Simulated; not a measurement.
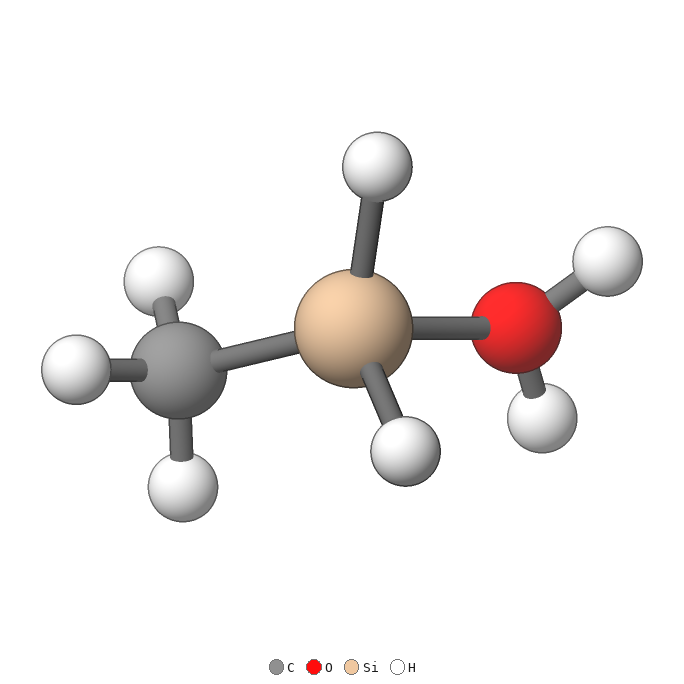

The species has charge +1 and is a spin singlet. Computed geometry: PBE0-D4/def2-TZVP optimisation. No frequency run is at hand to confirm it as a minimum. Properties computed with RKS PBE0-D4/def2-TZVPP.

What does the calculation give?

The species is CH₇OSi⁺.
- HOMO energy (Kohn–Sham orbital): −14.65 eV
- LUMO energy (Kohn–Sham orbital): −5.93 eV
- HOMO–LUMO gap: 8.72 eV
- dispersion correction: −9.5 kJ/mol

Cost: the PBE0-D4/def2-TZVPP run behind this (10 atoms in its input) took 3.4 s of wall time on 2 threads of Arm Neoverse V1. The host was shared, and the program was a development build.
